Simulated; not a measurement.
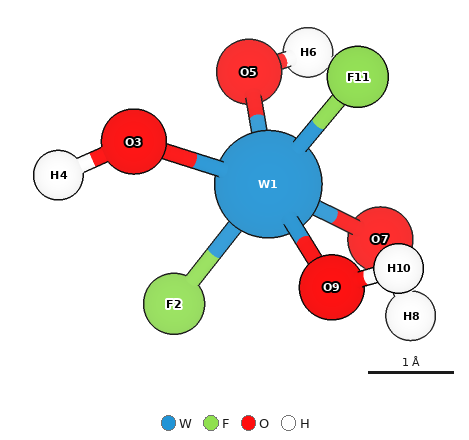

Figure 1. The starting structure (ball-and-stick view, seen at a tilt; atoms are numbered from 1 in the order of the input). Sticks mark near contacts. Bond lengths as drawn: F–W 1.90 Å, H–O 0.97 to 0.98 Å and O–W 1.90 to 1.94 Å.

# WH$_{4}$O$_{4}$F$_{2}$: molecular dynamics (part 1 of 4)

The run: molecular dynamics of WH$_{4}$O$_{4}$F$_{2}$. Method and program: RKS PBE/def2-SVP.

It belongs to a series of runs on one base structure; here: dynamics from the start. Figures and captions count atoms from 1; the log counts them from 0 in places.

Output
```
Engine: dft, aarch64-unknown-linux-gnu
Functional definition: PBE
  parameter kappa = 0.804
  parameter beta = 0.06672455060314922
  exchange = pbe_x(kappa = kappa, mu = beta*pi^2/3)
  correlation = pbe_c(beta = beta)
1407 factors; their error is unknown
mean field evaluation 1: about -15470.2774 eV, gradient 1.2e2 eV
mean field evaluation 2: about -15197.7183 eV, gradient 3.5e2 eV
mean field evaluation 4: about -15493.1560 eV, gradient 4.4e1 eV
mean field evaluation 8: about -15496.7184 eV, gradient 1.2e0 eV
mean field evaluation 16: about -15496.6557 eV, gradient 2.4e-3 eV
mean field -15496.65574430 eV, -569.4915945925 hartree, gradient 2.8e-5 eV, S^2 0.000000; 0 other end points of the search recorded, 0 dependent functions left out
the calculation of the forces begins
reference -15496.65581758 eV, -569.4915972854 hartree; 34, 34 occupied and 102, 102 virtual orbitals, 1407 factors
md step     0: t =     0.00 fs  T =   300.0 K  F+E_penalty+E_count = -15496.65574430 eV  E_kin = 0.349002 eV  conserved = -15496.30674230 eV  (32 SCF iters)
these checks for a lower state are left out or cut short: starts, cluster_reference, orbital_swaps, neighbouring_geometries, increment
1407 factors; their error is unknown
mean field -15496.64929385 eV, -569.4913575428 hartree, gradient 1.9e-5 eV, S^2 0.000000; 0 other end points of the search recorded, 0 dependent functions left out
the calculation of the forces begins
reference -15496.64936710 eV, -569.4913602348 hartree; 34, 34 occupied and 102, 102 virtual orbitals, 1407 factors
md step     1: t =     0.50 fs  T =   294.7 K  F+E_penalty+E_count = -15496.64929385 eV  E_kin = 0.342802 eV  conserved = -15496.30649148 eV  (33 SCF iters)
[... from here on the SCF iterations and repeated set-up lines of each step are left out, up to the last step ...]
md step     2: t =     1.00 fs  T =   281.3 K  F+E_penalty+E_count = -15496.63323262 eV  E_kin = 0.327195 eV  conserved = -15496.30603768 eV  (33 SCF iters)
md step     3: t =     1.50 fs  T =   265.4 K  F+E_penalty+E_count = -15496.61437947 eV  E_kin = 0.308787 eV  conserved = -15496.30559228 eV  (33 SCF iters)
md step     4: t =     2.00 fs  T =   252.9 K  F+E_penalty+E_count = -15496.59957582 eV  E_kin = 0.294248 eV  conserved = -15496.30532752 eV  (32 SCF iters)
md step     5: t =     2.50 fs  T =   247.2 K  F+E_penalty+E_count = -15496.59295454 eV  E_kin = 0.287628 eV  conserved = -15496.30532630 eV  (33 SCF iters)
md step     6: t =     3.00 fs  T =   248.4 K  F+E_penalty+E_count = -15496.59458421 eV  E_kin = 0.289013 eV  conserved = -15496.30557140 eV  (33 SCF iters)
md step     7: t =     3.50 fs  T =   253.4 K  F+E_penalty+E_count = -15496.60070256 eV  E_kin = 0.294737 eV  conserved = -15496.30596602 eV  (33 SCF iters)
md step     8: t =     4.00 fs  T =   256.9 K  F+E_penalty+E_count = -15496.60523987 eV  E_kin = 0.298872 eV  conserved = -15496.30636788 eV  (32 SCF iters)
md step     9: t =     4.50 fs  T =   254.0 K  F+E_penalty+E_count = -15496.60210889 eV  E_kin = 0.295493 eV  conserved = -15496.30661638 eV  (32 SCF iters)
md step    10: t =     5.00 fs  T =   241.7 K  F+E_penalty+E_count = -15496.58775411 eV  E_kin = 0.281183 eV  conserved = -15496.30657125 eV  (32 SCF iters)
md step    11: t =     5.50 fs  T =   221.0 K  F+E_penalty+E_count = -15496.56327780 eV  E_kin = 0.257091 eV  conserved = -15496.30618707 eV  (33 SCF iters)
md step    12: t =     6.00 fs  T =   197.2 K  F+E_penalty+E_count = -15496.53496237 eV  E_kin = 0.229357 eV  conserved = -15496.30560505 eV  (32 SCF iters)
md step    13: t =     6.50 fs  T =   177.7 K  F+E_penalty+E_count = -15496.51191132 eV  E_kin = 0.206761 eV  conserved = -15496.30515082 eV  (33 SCF iters)
md step    14: t =     7.00 fs  T =   168.4 K  F+E_penalty+E_count = -15496.50106954 eV  E_kin = 0.195935 eV  conserved = -15496.30513450 eV  (32 SCF iters)
md step    15: t =     7.50 fs  T =   169.4 K  F+E_penalty+E_count = -15496.50265402 eV  E_kin = 0.197072 eV  conserved = -15496.30558161 eV  (32 SCF iters)
md step    16: t =     8.00 fs  T =   175.0 K  F+E_penalty+E_count = -15496.50980508 eV  E_kin = 0.203609 eV  conserved = -15496.30619655 eV  (33 SCF iters)
md step    17: t =     8.50 fs  T =   177.4 K  F+E_penalty+E_count = -15496.51297895 eV  E_kin = 0.206373 eV  conserved = -15496.30660595 eV  (33 SCF iters)
md step    18: t =     9.00 fs  T =   171.0 K  F+E_penalty+E_count = -15496.50560076 eV  E_kin = 0.198984 eV  conserved = -15496.30661685 eV  (33 SCF iters)
md step    19: t =     9.50 fs  T =   155.5 K  F+E_penalty+E_count = -15496.48715728 eV  E_kin = 0.180881 eV  conserved = -15496.30627617 eV  (35 SCF iters)
md step    20: t =    10.00 fs  T =   134.8 K  F+E_penalty+E_count = -15496.46264842 eV  E_kin = 0.156870 eV  conserved = -15496.30577875 eV  (32 SCF iters)
md step    21: t =    10.50 fs  T =   115.4 K  F+E_penalty+E_count = -15496.43965415 eV  E_kin = 0.134307 eV  conserved = -15496.30534725 eV  (32 SCF iters)
md step    22: t =    11.00 fs  T =   102.9 K  F+E_penalty+E_count = -15496.42486021 eV  E_kin = 0.119717 eV  conserved = -15496.30514337 eV  (32 SCF iters)
md step    23: t =    11.50 fs  T =    99.9 K  F+E_penalty+E_count = -15496.42147005 eV  E_kin = 0.116246 eV  conserved = -15496.30522452 eV  (32 SCF iters)
md step    24: t =    12.00 fs  T =   105.5 K  F+E_penalty+E_count = -15496.42824470 eV  E_kin = 0.122702 eV  conserved = -15496.30554313 eV  (34 SCF iters)
md step    25: t =    12.50 fs  T =   115.4 K  F+E_penalty+E_count = -15496.44021957 eV  E_kin = 0.134242 eV  conserved = -15496.30597804 eV  (32 SCF iters)
md step    26: t =    13.00 fs  T =   124.0 K  F+E_penalty+E_count = -15496.45063884 eV  E_kin = 0.144268 eV  conserved = -15496.30637101 eV  (32 SCF iters)
md step    27: t =    13.50 fs  T =   126.3 K  F+E_penalty+E_count = -15496.45351328 eV  E_kin = 0.146956 eV  conserved = -15496.30655700 eV  (32 SCF iters)
md step    28: t =    14.00 fs  T =   120.2 K  F+E_penalty+E_count = -15496.44623214 eV  E_kin = 0.139820 eV  conserved = -15496.30641242 eV  (32 SCF iters)
md step    29: t =    14.50 fs  T =   107.8 K  F+E_penalty+E_count = -15496.43138939 eV  E_kin = 0.125446 eV  conserved = -15496.30594348 eV  (34 SCF iters)
md step    30: t =    15.00 fs  T =    95.5 K  F+E_penalty+E_count = -15496.41648372 eV  E_kin = 0.111119 eV  conserved = -15496.30536446 eV  (34 SCF iters)
md step    31: t =    15.50 fs  T =    90.6 K  F+E_penalty+E_count = -15496.41048047 eV  E_kin = 0.105447 eV  conserved = -15496.30503371 eV  (34 SCF iters)
md step    32: t =    16.00 fs  T =    97.3 K  F+E_penalty+E_count = -15496.41840581 eV  E_kin = 0.113209 eV  conserved = -15496.30519648 eV  (33 SCF iters)
md step    33: t =    16.50 fs  T =   113.5 K  F+E_penalty+E_count = -15496.43775435 eV  E_kin = 0.131996 eV  conserved = -15496.30575860 eV  (33 SCF iters)
md step    34: t =    17.00 fs  T =   132.0 K  F+E_penalty+E_count = -15496.45989840 eV  E_kin = 0.153540 eV  conserved = -15496.30635859 eV  (33 SCF iters)
md step    35: t =    17.50 fs  T =   145.1 K  F+E_penalty+E_count = -15496.47546911 eV  E_kin = 0.168810 eV  conserved = -15496.30665900 eV  (33 SCF iters)
md step    36: t =    18.00 fs  T =   148.7 K  F+E_penalty+E_count = -15496.47952181 eV  E_kin = 0.172970 eV  conserved = -15496.30655190 eV  (32 SCF iters)
md step    37: t =    18.50 fs  T =   143.7 K  F+E_penalty+E_count = -15496.47336743 eV  E_kin = 0.167217 eV  conserved = -15496.30615055 eV  (33 SCF iters)
md step    38: t =    19.00 fs  T =   135.2 K  F+E_penalty+E_count = -15496.46298585 eV  E_kin = 0.157314 eV  conserved = -15496.30567164 eV  (33 SCF iters)
md step    39: t =    19.50 fs  T =   129.3 K  F+E_penalty+E_count = -15496.45571269 eV  E_kin = 0.150391 eV  conserved = -15496.30532216 eV  (34 SCF iters)
md step    40: t =    20.00 fs  T =   130.4 K  F+E_penalty+E_count = -15496.45698237 eV  E_kin = 0.151755 eV  conserved = -15496.30522696 eV  (33 SCF iters)
md step    41: t =    20.50 fs  T =   140.0 K  F+E_penalty+E_count = -15496.46830982 eV  E_kin = 0.162906 eV  conserved = -15496.30540350 eV  (35 SCF iters)
md step    42: t =    21.00 fs  T =   155.7 K  F+E_penalty+E_count = -15496.48696377 eV  E_kin = 0.181188 eV  conserved = -15496.30577591 eV  (33 SCF iters)
md step    43: t =    21.50 fs  T =   172.7 K  F+E_penalty+E_count = -15496.50714614 eV  E_kin = 0.200935 eV  conserved = -15496.30621073 eV  (33 SCF iters)
md step    44: t =    22.00 fs  T =   185.3 K  F+E_penalty+E_count = -15496.52213558 eV  E_kin = 0.215586 eV  conserved = -15496.30654941 eV  (33 SCF iters)
md step    45: t =    22.50 fs  T =   189.3 K  F+E_penalty+E_count = -15496.52683758 eV  E_kin = 0.220198 eV  conserved = -15496.30663917 eV  (33 SCF iters)
md step    46: t =    23.00 fs  T =   183.8 K  F+E_penalty+E_count = -15496.52016292 eV  E_kin = 0.213773 eV  conserved = -15496.30639037 eV  (33 SCF iters)
md step    47: t =    23.50 fs  T =   172.3 K  F+E_penalty+E_count = -15496.50628529 eV  E_kin = 0.200418 eV  conserved = -15496.30586686 eV  (33 SCF iters)
md step    48: t =    24.00 fs  T =   161.7 K  F+E_penalty+E_count = -15496.49345779 eV  E_kin = 0.188125 eV  conserved = -15496.30533276 eV  (33 SCF iters)
md step    49: t =    24.50 fs  T =   158.8 K  F+E_penalty+E_count = -15496.48988215 eV  E_kin = 0.184750 eV  conserved = -15496.30513201 eV  (33 SCF iters)
md step    50: t =    25.00 fs  T =   166.0 K  F+E_penalty+E_count = -15496.49858784 eV  E_kin = 0.193170 eV  conserved = -15496.30541783 eV  (33 SCF iters)
md step    51: t =    25.50 fs  T =   179.8 K  F+E_penalty+E_count = -15496.51519241 eV  E_kin = 0.209185 eV  conserved = -15496.30600754 eV  (33 SCF iters)
md step    52: t =    26.00 fs  T =   192.6 K  F+E_penalty+E_count = -15496.53061117 eV  E_kin = 0.224079 eV  conserved = -15496.30653239 eV  (33 SCF iters)
md step    53: t =    26.50 fs  T =   197.6 K  F+E_penalty+E_count = -15496.53657515 eV  E_kin = 0.229857 eV  conserved = -15496.30671797 eV  (32 SCF iters)
md step    54: t =    27.00 fs  T =   192.0 K  F+E_penalty+E_count = -15496.52989171 eV  E_kin = 0.223369 eV  conserved = -15496.30652254 eV  (33 SCF iters)
md step    55: t =    27.50 fs  T =   178.1 K  F+E_penalty+E_count = -15496.51326678 eV  E_kin = 0.207179 eV  conserved = -15496.30608826 eV  (33 SCF iters)
md step    56: t =    28.00 fs  T =   161.3 K  F+E_penalty+E_count = -15496.49323681 eV  E_kin = 0.187611 eV  conserved = -15496.30562614 eV  (32 SCF iters)
md step    57: t =    28.50 fs  T =   147.5 K  F+E_penalty+E_count = -15496.47692004 eV  E_kin = 0.171601 eV  conserved = -15496.30531865 eV  (33 SCF iters)
md step    58: t =    29.00 fs  T =   140.9 K  F+E_penalty+E_count = -15496.46912259 eV  E_kin = 0.163857 eV  conserved = -15496.30526532 eV  (33 SCF iters)
md step    59: t =    29.50 fs  T =   142.1 K  F+E_penalty+E_count = -15496.47072215 eV  E_kin = 0.165257 eV  conserved = -15496.30546485 eV  (33 SCF iters)
md step    60: t =    30.00 fs  T =   148.5 K  F+E_penalty+E_count = -15496.47863424 eV  E_kin = 0.172800 eV  conserved = -15496.30583395 eV  (33 SCF iters)
md step    61: t =    30.50 fs  T =   155.5 K  F+E_penalty+E_count = -15496.48711860 eV  E_kin = 0.180879 eV  conserved = -15496.30623947 eV  (33 SCF iters)
md step    62: t =    31.00 fs  T =   157.6 K  F+E_penalty+E_count = -15496.48991915 eV  E_kin = 0.183391 eV  conserved = -15496.30652854 eV  (33 SCF iters)
md step    63: t =    31.50 fs  T =   151.4 K  F+E_penalty+E_count = -15496.48271400 eV  E_kin = 0.176153 eV  conserved = -15496.30656074 eV  (35 SCF iters)
md step    64: t =    32.00 fs  T =   136.7 K  F+E_penalty+E_count = -15496.46528582 eV  E_kin = 0.159018 eV  conserved = -15496.30626778 eV  (33 SCF iters)
md step    65: t =    32.50 fs  T =   117.5 K  F+E_penalty+E_count = -15496.44244492 eV  E_kin = 0.136708 eV  conserved = -15496.30573742 eV  (33 SCF iters)
md step    66: t =    33.00 fs  T =   100.8 K  F+E_penalty+E_count = -15496.42250074 eV  E_kin = 0.117260 eV  conserved = -15496.30524108 eV  (33 SCF iters)
md step    67: t =    33.50 fs  T =    92.8 K  F+E_penalty+E_count = -15496.41306055 eV  E_kin = 0.107965 eV  conserved = -15496.30509540 eV  (33 SCF iters)
md step    68: t =    34.00 fs  T =    95.3 K  F+E_penalty+E_count = -15496.41632265 eV  E_kin = 0.110912 eV  conserved = -15496.30541066 eV  (32 SCF iters)
md step    69: t =    34.50 fs  T =   104.4 K  F+E_penalty+E_count = -15496.42747391 eV  E_kin = 0.121491 eV  conserved = -15496.30598308 eV  (33 SCF iters)
md step    70: t =    35.00 fs  T =   112.8 K  F+E_penalty+E_count = -15496.43771247 eV  E_kin = 0.131252 eV  conserved = -15496.30646002 eV  (33 SCF iters)
md step    71: t =    35.50 fs  T =   114.3 K  F+E_penalty+E_count = -15496.43952868 eV  E_kin = 0.132929 eV  conserved = -15496.30660005 eV  (33 SCF iters)
md step    72: t =    36.00 fs  T =   106.7 K  F+E_penalty+E_count = -15496.43047858 eV  E_kin = 0.124096 eV  conserved = -15496.30638219 eV  (33 SCF iters)
md step    73: t =    36.50 fs  T =    92.6 K  F+E_penalty+E_count = -15496.41367362 eV  E_kin = 0.107723 eV  conserved = -15496.30595092 eV  (32 SCF iters)
md step    74: t =    37.00 fs  T =    77.5 K  F+E_penalty+E_count = -15496.39565348 eV  E_kin = 0.090145 eV  conserved = -15496.30550842 eV  (33 SCF iters)
md step    75: t =    37.50 fs  T =    67.1 K  F+E_penalty+E_count = -15496.38325427 eV  E_kin = 0.078027 eV  conserved = -15496.30522725 eV  (34 SCF iters)
md step    76: t =    38.00 fs  T =    65.0 K  F+E_penalty+E_count = -15496.38086979 eV  E_kin = 0.075670 eV  conserved = -15496.30519942 eV  (33 SCF iters)
md step    77: t =    38.50 fs  T =    71.8 K  F+E_penalty+E_count = -15496.38896165 eV  E_kin = 0.083542 eV  conserved = -15496.30541927 eV  (34 SCF iters)
md step    78: t =    39.00 fs  T =    84.5 K  F+E_penalty+E_count = -15496.40410981 eV  E_kin = 0.098310 eV  conserved = -15496.30579990 eV  (34 SCF iters)
md step    79: t =    39.50 fs  T =    98.1 K  F+E_penalty+E_count = -15496.42037759 eV  E_kin = 0.114170 eV  conserved = -15496.30620737 eV  (34 SCF iters)
md step    80: t =    40.00 fs  T =   107.4 K  F+E_penalty+E_count = -15496.43147209 eV  E_kin = 0.124981 eV  conserved = -15496.30649154 eV  (34 SCF iters)
md step    81: t =    40.50 fs  T =   108.9 K  F+E_penalty+E_count = -15496.43315580 eV  E_kin = 0.126637 eV  conserved = -15496.30651841 eV  (34 SCF iters)
md step    82: t =    41.00 fs  T =   102.4 K  F+E_penalty+E_count = -15496.42531348 eV  E_kin = 0.119086 eV  conserved = -15496.30622786 eV  (34 SCF iters)
md step    83: t =    41.50 fs  T =    92.0 K  F+E_penalty+E_count = -15496.41275234 eV  E_kin = 0.107041 eV  conserved = -15496.30571115 eV  (34 SCF iters)
md step    84: t =    42.00 fs  T =    84.6 K  F+E_penalty+E_count = -15496.40361965 eV  E_kin = 0.098386 eV  conserved = -15496.30523363 eV  (35 SCF iters)
md step    85: t =    42.50 fs  T =    86.1 K  F+E_penalty+E_count = -15496.40527050 eV  E_kin = 0.100168 eV  conserved = -15496.30510283 eV  (33 SCF iters)
md step    86: t =    43.00 fs  T =    98.2 K  F+E_penalty+E_count = -15496.41968209 eV  E_kin = 0.114257 eV  conserved = -15496.30542531 eV  (34 SCF iters)
md step    87: t =    43.50 fs  T =   116.8 K  F+E_penalty+E_count = -15496.44190395 eV  E_kin = 0.135902 eV  conserved = -15496.30600154 eV  (33 SCF iters)
md step    88: t =    44.00 fs  T =   134.6 K  F+E_penalty+E_count = -15496.46302596 eV  E_kin = 0.156541 eV  conserved = -15496.30648507 eV  (33 SCF iters)
md step    89: t =    44.50 fs  T =   145.0 K  F+E_penalty+E_count = -15496.47537694 eV  E_kin = 0.168740 eV  conserved = -15496.30663737 eV  (32 SCF iters)
md step    90: t =    45.00 fs  T =   146.0 K  F+E_penalty+E_count = -15496.47626691 eV  E_kin = 0.169832 eV  conserved = -15496.30643530 eV  (33 SCF iters)
md step    91: t =    45.50 fs  T =   139.7 K  F+E_penalty+E_count = -15496.46850918 eV  E_kin = 0.162489 eV  conserved = -15496.30601980 eV  (32 SCF iters)
md step    92: t =    46.00 fs  T =   131.3 K  F+E_penalty+E_count = -15496.45835003 eV  E_kin = 0.152760 eV  conserved = -15496.30559023 eV  (33 SCF iters)
md step    93: t =    46.50 fs  T =   126.4 K  F+E_penalty+E_count = -15496.45238802 eV  E_kin = 0.147071 eV  conserved = -15496.30531731 eV  (32 SCF iters)
md step    94: t =    47.00 fs  T =   128.6 K  F+E_penalty+E_count = -15496.45486987 eV  E_kin = 0.149579 eV  conserved = -15496.30529135 eV  (33 SCF iters)
md step    95: t =    47.50 fs  T =   138.2 K  F+E_penalty+E_count = -15496.46622538 eV  E_kin = 0.160719 eV  conserved = -15496.30550625 eV  (33 SCF iters)
md step    96: t =    48.00 fs  T =   152.4 K  F+E_penalty+E_count = -15496.48313313 eV  E_kin = 0.177259 eV  conserved = -15496.30587430 eV  (32 SCF iters)
md step    97: t =    48.50 fs  T =   166.4 K  F+E_penalty+E_count = -15496.49988564 eV  E_kin = 0.193622 eV  conserved = -15496.30626391 eV  (33 SCF iters)
md step    98: t =    49.00 fs  T =   175.3 K  F+E_penalty+E_count = -15496.51050000 eV  E_kin = 0.203969 eV  conserved = -15496.30653055 eV  (33 SCF iters)
md step    99: t =    49.50 fs  T =   175.8 K  F+E_penalty+E_count = -15496.51102406 eV  E_kin = 0.204475 eV  conserved = -15496.30654886 eV  (33 SCF iters)
md step   100: t =    50.00 fs  T =   167.8 K  F+E_penalty+E_count = -15496.50147508 eV  E_kin = 0.195213 eV  conserved = -15496.30626206 eV  (32 SCF iters)
md step   101: t =    50.50 fs  T =   155.4 K  F+E_penalty+E_count = -15496.48658112 eV  E_kin = 0.180823 eV  conserved = -15496.30575795 eV  (32 SCF iters)
md step   102: t =    51.00 fs  T =   145.2 K  F+E_penalty+E_count = -15496.47425434 eV  E_kin = 0.168960 eV  conserved = -15496.30529476 eV  (32 SCF iters)
md step   103: t =    51.50 fs  T =   143.0 K  F+E_penalty+E_count = -15496.47158531 eV  E_kin = 0.166411 eV  conserved = -15496.30517416 eV  (32 SCF iters)
md step   104: t =    52.00 fs  T =   150.3 K  F+E_penalty+E_count = -15496.48036346 eV  E_kin = 0.174862 eV  conserved = -15496.30550158 eV  (31 SCF iters)
md step   105: t =    52.50 fs  T =   162.9 K  F+E_penalty+E_count = -15496.49557413 eV  E_kin = 0.189499 eV  conserved = -15496.30607492 eV  (31 SCF iters)
md step   106: t =    53.00 fs  T =   173.5 K  F+E_penalty+E_count = -15496.50841051 eV  E_kin = 0.201866 eV  conserved = -15496.30654405 eV  (35 SCF iters)
md step   107: t =    53.50 fs  T =   176.1 K  F+E_penalty+E_count = -15496.51152127 eV  E_kin = 0.204853 eV  conserved = -15496.30666847 eV  (32 SCF iters)
md step   108: t =    54.00 fs  T =   168.8 K  F+E_penalty+E_count = -15496.50275165 eV  E_kin = 0.196320 eV  conserved = -15496.30643138 eV  (32 SCF iters)
md step   109: t =    54.50 fs  T =   154.4 K  F+E_penalty+E_count = -15496.48555219 eV  E_kin = 0.179566 eV  conserved = -15496.30598578 eV  (31 SCF iters)
md step   110: t =    55.00 fs  T =   138.5 K  F+E_penalty+E_count = -15496.46671359 eV  E_kin = 0.161171 eV  conserved = -15496.30554276 eV  (32 SCF iters)
md step   111: t =    55.50 fs  T =   127.1 K  F+E_penalty+E_count = -15496.45310127 eV  E_kin = 0.147824 eV  conserved = -15496.30527694 eV  (32 SCF iters)
md step   112: t =    56.00 fs  T =   123.4 K  F+E_penalty+E_count = -15496.44888592 eV  E_kin = 0.143614 eV  conserved = -15496.30527227 eV  (31 SCF iters)
md step   113: t =    56.50 fs  T =   127.8 K  F+E_penalty+E_count = -15496.45417691 eV  E_kin = 0.148669 eV  conserved = -15496.30550834 eV  (33 SCF iters)
md step   114: t =    57.00 fs  T =   137.0 K  F+E_penalty+E_count = -15496.46529929 eV  E_kin = 0.159413 eV  conserved = -15496.30588587 eV  (33 SCF iters)
md step   115: t =    57.50 fs  T =   146.2 K  F+E_penalty+E_count = -15496.47635035 eV  E_kin = 0.170082 eV  conserved = -15496.30626811 eV  (33 SCF iters)
md step   116: t =    58.00 fs  T =   150.3 K  F+E_penalty+E_count = -15496.48140232 eV  E_kin = 0.174890 eV  conserved = -15496.30651218 eV  (33 SCF iters)
md step   117: t =    58.50 fs  T =   146.4 K  F+E_penalty+E_count = -15496.47680059 eV  E_kin = 0.170304 eV  conserved = -15496.30649669 eV  (32 SCF iters)
md step   118: t =    59.00 fs  T =   134.8 K  F+E_penalty+E_count = -15496.46303733 eV  E_kin = 0.156863 eV  conserved = -15496.30617419 eV  (33 SCF iters)
md step   119: t =    59.50 fs  T =   120.1 K  F+E_penalty+E_count = -15496.44534001 eV  E_kin = 0.139689 eV  conserved = -15496.30565122 eV  (33 SCF iters)
md step   120: t =    60.00 fs  T =   108.9 K  F+E_penalty+E_count = -15496.43185390 eV  E_kin = 0.126646 eV  conserved = -15496.30520832 eV  (33 SCF iters)
md step   121: t =    60.50 fs  T =   106.7 K  F+E_penalty+E_count = -15496.42932521 eV  E_kin = 0.124179 eV  conserved = -15496.30514589 eV  (33 SCF iters)
md step   122: t =    61.00 fs  T =   114.4 K  F+E_penalty+E_count = -15496.43865704 eV  E_kin = 0.133125 eV  conserved = -15496.30553212 eV  (33 SCF iters)
md step   123: t =    61.50 fs  T =   127.1 K  F+E_penalty+E_count = -15496.45396147 eV  E_kin = 0.147844 eV  conserved = -15496.30611737 eV  (32 SCF iters)
md step   124: t =    62.00 fs  T =   137.3 K  F+E_penalty+E_count = -15496.46625331 eV  E_kin = 0.159714 eV  conserved = -15496.30653920 eV  (33 SCF iters)
md step   125: t =    62.50 fs  T =   139.5 K  F+E_penalty+E_count = -15496.46888795 eV  E_kin = 0.162302 eV  conserved = -15496.30658637 eV  (33 SCF iters)
```

Run time: the PBE/def2-SVP dynamics run behind this (11 atoms in its input) took 8.5 min on 4 threads of Arm Neoverse V1, with a peak memory of 0.2 GiB. The command was `dft run input.yaml --threads 4 --pin off --max-ram 5120MiB --backend cpu --events-out ev --progress --plain --runs-dir out`. The host was shared, and the program was a development build.
